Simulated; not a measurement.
# Barriers and T(E) in SiC/Zr, part 2 of 6

Aim: where the metal's Fermi level sits in the semiconductor's gap in SiC/Zr, and what the stack passes. The semiconductor is SiC zinc blende(111), undoped, with its far face capped by hydrogen, and the metal is Zr hcp(0001), in direct contact. After relaxation the nearest pair at the metal is Zr–Si at 3.08 Å, at a slant. The common net has a side of 3.097 Å, which strains the semiconductor by +0.0 % and the metal by -4.1 %, against typed lattice constants near PBE's. The first steps treat the bulk crystals alone.

PBE DFT, plane waves, PAW files (the session's first sound run).

So far. Step 2 (The strained electrode, 6 atoms, electrode SiC zinc …): Little changed from the start: no atom moved by 0.005 Å and no cell edge by 0.1 %.

### Step 3. Layer spacing of the electrode, 2 atoms, electrode Zr hcp(0001)

System of this step: Zr. It takes space group P6_3/mmc (No. 194, hexagonal). The conventional cell has a = 3.097 Å, b = 3.097 Å, c = 5.319 Å, α = 90.00°, β = 90.00°, γ = 120.00°. Zr has 12 Zr at 3.10 to 3.20 Å nearest.

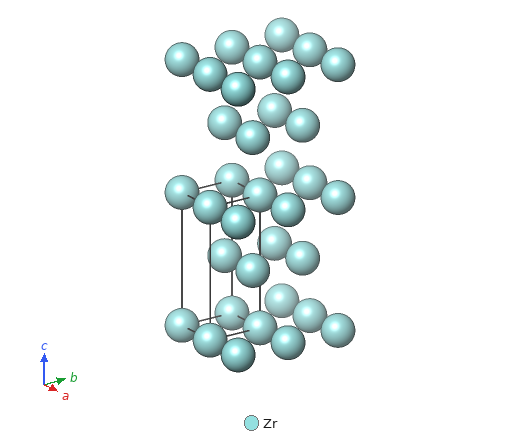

The cell of this step (zirconium light teal). 2×2×2 cells are drawn. Some periodic images of atoms are drawn too.

The electrode is held to the junction's net and relaxed along the normal; its spacing is used for the ideal lead layers.

input.yaml

```yaml
crystal:
  lattice:
    - [3.097, 0.0, 0.0]
    - [-1.5485, 2.6820806755, 0.0]
    - [0.0, 0.0, 5.3190176471]
  atoms:
    - { symbol: Zr, position: [0.0, 0.0, 0.0] }
    - { symbol: Zr, position: [0.3333333333, 0.6666666667, 0.5] }
kpoints:
  mp_grid: { grid: [12, 12, 6] }
scf:
  occupations: { method: fermi_dirac, width: 0.1 }
  max_iter: 150
hamiltonian:
  xc: pbe
relax:
  f_tol: 0.01
  max_steps: 40
  cell: { fix: [a, b, angles] }
```

Run with:

```sh
$ dft run input.yaml --threads 4 --pin off --max-ram 12288MiB --backend cpu --events-out ev --progress --plain --runs-dir out
```

Numbers of over 12 decimals in the logs are rounded to 6 here.

The program printed:

```text
[...]
Crystal: 2 atoms, lattice volume = 44.182 Å³
Basis set: ecut = 420 eV, 881 PW (Γ), exchange–correlation on 48×48×72 points (8 copies of the dense FFT grid, shifted against one another)
Bands: 16, of which v1, the nominal top of the filled ones, is band 12 counted from 1 (11 counted from 0)
Symmetry: 24 space group operations
[...]
k-points: 76 of 864
[...]
SCF iter   1: F=—  HF=-8367.625703 eV  |F-HF|=—  |Δ(HF+E_count)|=         —  Δρ=2.59e-3  dr2=1.09e-3  ethr=1.77e-3  ⟨swp⟩=4.8  Hψ=5168  notcnv=0
[...]
SCF iter   6: F=-8367.625460 eV  HF=-8367.625460 eV  |F-HF|=1.67e-9  |Δ(HF+E_count)|=   1.64e-9  Δρ=3.84e-6  dr2=3.69e-9  ethr=2.45e-10  ⟨swp⟩=2.0  Hψ=4065  notcnv=0
SCF 1 converged in 6 iterations: F = -8367.625460 eV  dr2 = 3.69e-9
[...]
relax step   1: F+E_penalty+E_count = -8367.62546027 eV  Δ(F+E_penalty+E_count) = +0.000e0 eV  max|allowed force component| = 7.401e-17 eV/Å  Δτ_max = 0.0000 Å  P = +5.428 GPa  Ω = 44.182 Å³  fix = [a, b, alpha, beta, gamma]  reactions: a +7.084, b +7.084 GPa  (6 SCF iters, dr2 threshold 1.00e-7 eV, accepted)
Crystal: 2 atoms, lattice volume = 45.075 Å³
Basis set: ecut = 420 eV, 895 PW (Γ), exchange–correlation on 48×48×72 points (8 copies of the dense FFT grid, shifted against one another)
[...]
SCF iter   5: F=-8367.628875 eV  HF=-8367.628875 eV  |F-HF|=9.42e-10  |Δ(HF+E_count)|=   2.92e-8  Δρ=2.54e-6  dr2=1.62e-9  ethr=2.51e-10  ⟨swp⟩=2.0  Hψ=3706  notcnv=0
SCF 2 converged in 5 iterations: F = -8367.628875 eV  dr2 = 1.62e-9
relax step   2: F+E_penalty+E_count = -8367.62887530 eV  Δ(F+E_penalty+E_count) = -3.415e-3 eV  max|allowed force component| = 7.170e-17 eV/Å  Δτ_max = 0.0000 Å  P = +3.225 GPa  Ω = 45.075 Å³  energy of the carried Pulay correction = -1.094e-4 eV  fix = [a, b, alpha, beta, gamma]  reactions: a +5.225, b +5.225 GPa  (5 SCF iters, dr2 threshold 2.00e-7 eV, accepted)
Crystal: 2 atoms, lattice volume = 44.836 Å³
[...]
SCF iter   4: F=-8367.629519 eV  HF=-8367.629519 eV  |F-HF|=3.60e-9  |Δ(HF+E_count)|=   3.89e-8  Δρ=5.79e-6  dr2=6.10e-9  ethr=8.33e-10  ⟨swp⟩=3.7  Hψ=3626  notcnv=0
SCF 3 converged in 4 iterations: F = -8367.629519 eV  dr2 = 6.10e-9
relax step   3: F+E_penalty+E_count = -8367.62951922 eV  Δ(F+E_penalty+E_count) = -6.439e-4 eV  max|allowed force component| = 5.089e-17 eV/Å  Δτ_max = 0.0000 Å  P = +3.792 GPa  Ω = 44.836 Å³  energy of the carried Pulay correction = -8.034e-5 eV  fix = [a, b, alpha, beta, gamma]  reactions: a +5.711, b +5.711 GPa  (4 SCF iters, dr2 threshold 2.00e-7 eV, accepted)
Basis set: ecut = 420 eV, 895 PW (Γ), exchange–correlation on 48×48×80 points (8 copies of the dense FFT grid, shifted against one another)
[...]
SCF iter   4: F=-8367.629605 eV  HF=-8367.629605 eV  |F-HF|=7.28e-12  |Δ(HF+E_count)|=  3.27e-11  Δρ=2.15e-7  dr2=1.05e-11  ethr=1.00e-12  ⟨swp⟩=5.0  Hψ=5390  notcnv=0
SCF 4 converged in 4 iterations: F = -8367.629605 eV  dr2 = 1.05e-11
relax step   4: F+E_penalty+E_count = -8367.62960457 eV  Δ(F+E_penalty+E_count) = -8.536e-5 eV  max|allowed force component| = 5.089e-17 eV/Å  Δτ_max = 0.0000 Å  P = +3.793 GPa  Ω = 44.836 Å³  fix = [a, b, alpha, beta, gamma]  reactions: a +5.711, b +5.711 GPa  stress off target by 4.44e-2 GPa on what of the cell is left free  SCF on the basis re-selected at this cell (its energy is not comparable with the rows above)  (4 SCF iters)
basis re-selected at this cell: Δ(F+E_penalty+E_count) = -8.536e-5 eV, ΔP = +0.001 GPa vs the last step (what re-selecting the basis moved, of the pressure what is left beyond the Pulay correction that the steps carried, after the strain that the cell walked since its last selection, with what the two solves' SCF thresholds leave and, on support functions, any second-order correction that the steps lacked; it is no measure of the basis error at this ecutwfc). The dense FFT grid was sized anew with the basis: this SCF ran on 24×24×40 points, the steps before it on 24×24×36, so part of this shift can come from that change (see relax.cell in the input reference). [rest of the remark cut]
SCF converged after 4 iterations
Free energy (F): -8367.629605 eV
[...]
Internal energy: -8367.549523 eV  (E = F + TS)
E sigma→0 (E₀):  -8367.589564 eV
Entropy (-TS):   -0.080081 eV (-40.041 meV/atom)
Fermi energy:    14.552753 eV
[...]
--- Stress (GPa, compression-positive) ---
        5.711425      -0.000000      -0.000000
       -0.000000       5.711425       0.000000
       -0.000000       0.000000      -0.044413
  P = ⅓ Tr σ = 3.7928 GPa (37.928 kbar)
--- Relaxed structure (3 steps of the walk, 3 accepted, 1 SCFs on fresh bases) ---
[...]
cell:  # Å, volume = 44.8362 Å³
    - [3.097000, 0, 0]
    - [-1.548500, 2.682081, 0]
    - [0, 0, 5.397792]
  atoms:
    - { symbol: Zr, position: [9.25185853962003e-18, -5.08852219630634e-17, 0] }
    - { symbol: Zr, position: [0.333333, 0.666667, 0.500000] }
```

It took 2.3 s on 4 threads of Arm Neoverse V2, shared host; peak memory 0.37 GiB; 8.2 s of CPU time.

Relaxation path:

```
step  energy less that of the first step (eV)  largest force component (eV/Å)  pressure (GPa)  volume (Å³)
   1                                   0.0000                          0.0000            5.43        44.18
   2                                  -0.0034                          0.0000            3.23        45.08
   3                                  -0.0041                          0.0000            3.79        44.84
  4*                                  -0.0041                          0.0000            3.79        44.84
```

Relaxation steps marked * repeat the geometry before them on a plane-wave basis chosen anew for their cell, so energy and pressure can jump there.

Forces are held to the 24 operations that the run works with; a distortion that breaks them can't arise in this run.

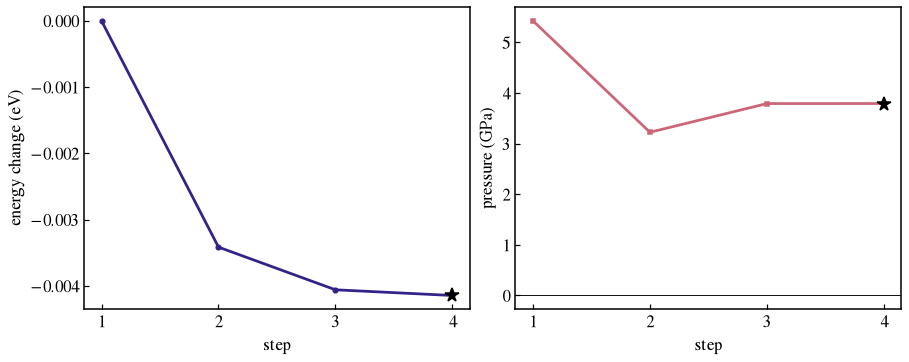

Energy and pressure along the relaxation. Stars mark steps on a basis chosen anew.

| conventional cell, symmetrised | before | after | change |
| --- | --- | --- | --- |
| a (Å) | 3.097 | 3.097 | -0.0 % |
| b (Å) | 3.097 | 3.097 | -0.0 % |
| c (Å) | 5.319 | 5.398 | +1.5 % |
| volume (Å³/atom) | 22.09 | 22.42 | +1.5 % |

The relaxed structure:

```xyz
2
Lattice="3.0970 0.0000 0.0000 -1.5485 2.6821 0.0000 0.0000 0.0000 5.3978" Properties=species:S:1:pos:R:3 pbc="T T T"
Zr    0.0000    0.0000    0.0000
Zr    0.0000    1.7881    2.6989
```

This step gave:

```yaml
free_energy: -8367.6296 eV
fermi_energy: 14.55 eV
pressure: 3.793 GPa
```

(Continued in part 3 of 6.)

[Logs are printed without paths, hosts, clocks, repeated set-up lines and the standing remarks that a program may print on its own settings, such as how far it seeks lower states.]

[Hosts, paths, dates, database ids (printed as entryN), source tags and the programs' standing remarks are cut or masked in the printed files.]
